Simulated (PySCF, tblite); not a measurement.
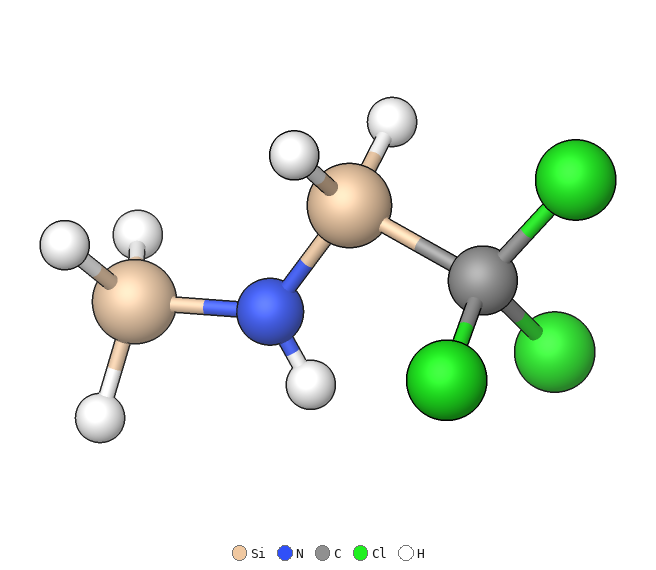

Every bond is drawn as one stick, whatever its order.

Computed geometry: GFN2-xTB optimisation. A GFN2-xTB frequency run at this geometry shows a minimum.

Which formula does it have?

Answer. CH₆Cl₃NSi₂, 13 atoms: 1 carbon, 6 hydrogen, 3 chlorine, 1 nitrogen and 2 silicon.

How many bonds of each kind are drawn?

Answer. 5 Si–H, 3 C–Cl, 2 N–Si, 1 C–Si, 1 N–H.

Describe its rings.

Answer. It has no ring.

More results for the same structure follow; atom numbers are the same in all pictures, views and colours differ.

Charges

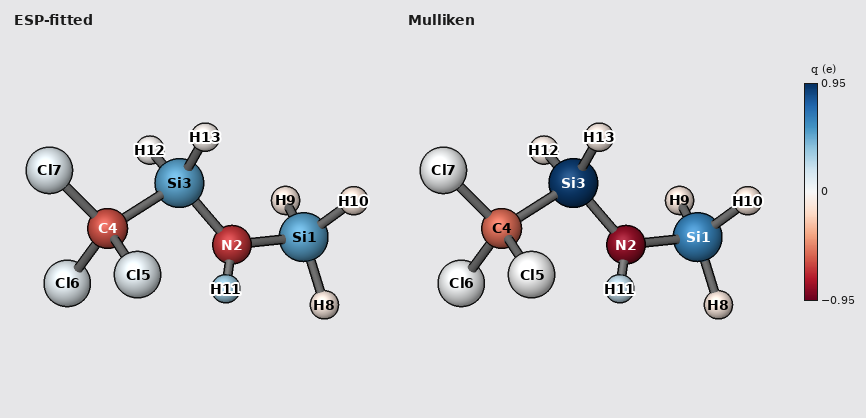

Atomic charges of one calculation by 2 schemes, on one colour scale. A GFN2-xTB frequency run at this geometry shows a minimum. Computed with PBE0/pcSseg-1 (PySCF 2.14.0).

On which atom do the schemes disagree most?

Answer. On Si3 (from 0.52 to 0.91 e).

List the charges (e), one line for each set of equivalent atoms.

| atom | ESP-fitted | Mulliken |
| --- | --- | --- |
| Si1 | 0.51 | 0.64 |
| N2 | −0.68 | −0.84 |
| Si3 | 0.52 | 0.91 |
| C4 | −0.60 | −0.54 |
| Cl5 | 0.09 | 0.01 |
| Cl6 | 0.09 | 0.02 |
| Cl7 | 0.09 | 0.02 |
| H8 | −0.09 | −0.10 |
| H9 | −0.09 | −0.10 |
| H10 | −0.10 | −0.10 |
| H11 | 0.35 | 0.23 |
| H12 | −0.03 | −0.07 |
| H13 | −0.04 | −0.08 |

Dipole moment

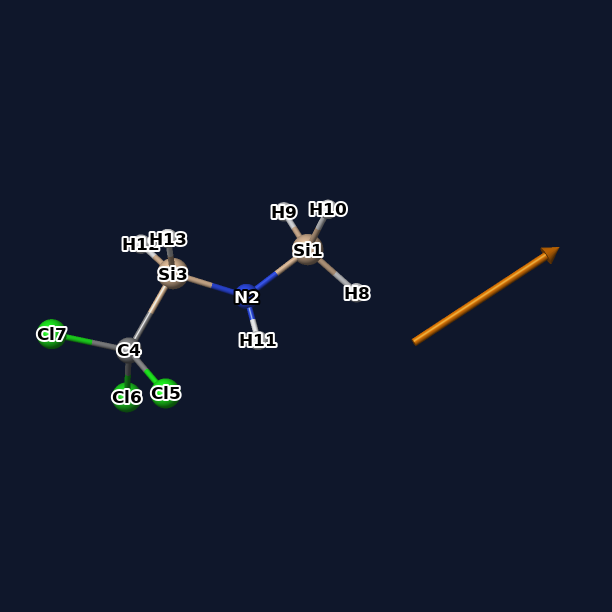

The arrow beside the molecule shows the direction of the dipole moment, from the negative to the positive end (its length means nothing). A GFN2-xTB frequency run at this geometry shows a minimum. Method: PBE0/pcSseg-1, gas phase (PySCF 2.14.0).

Estimate the dipole moment.

Answer. 2.12 D; it points from the side of Cl7 to the side of H10 (the outermost atoms at the two ends).

NMR shielding

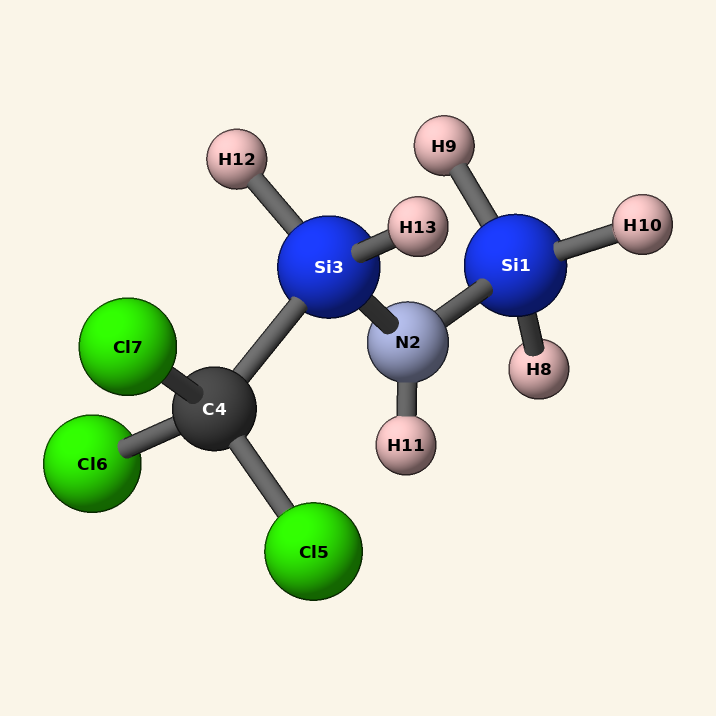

A GFN2-xTB frequency run at this geometry shows a minimum. Level of theory: GIAO PBE0/pcSseg-1 NMR shielding, non-relativistic, gas phase (PySCF 2.14.0). Principal shieldings σ11 ≤ σ22 ≤ σ33, span Ω = σ33 − σ11, skew κ = 3(σiso − σ22)/Ω.

Give the shielding tensors of the C atoms.

| atom | σ11 | σ22 | σ33 | σiso | Ω | κ |
| --- | --- | --- | --- | --- | --- | --- |
| C4 | 55.3 | 84.5 | 86.6 | 75.5 | 31.3 | −0.87 |

Shieldings and span in ppm.

Mulliken values depend strongly on the basis set and can even reverse the polarity of a bond. The geometry is semi-empirical. Around Si such bond lengths and angles can be off by a tenth of an ångström or more and by several degrees, and values that hang on the shape move with them.

Wall time with 13 atoms in the input: PBE0/pcSseg-1 NMR shielding in PySCF, 52 s, on one thread of Arm Neoverse N1. The hosts were shared, so the times are rough.
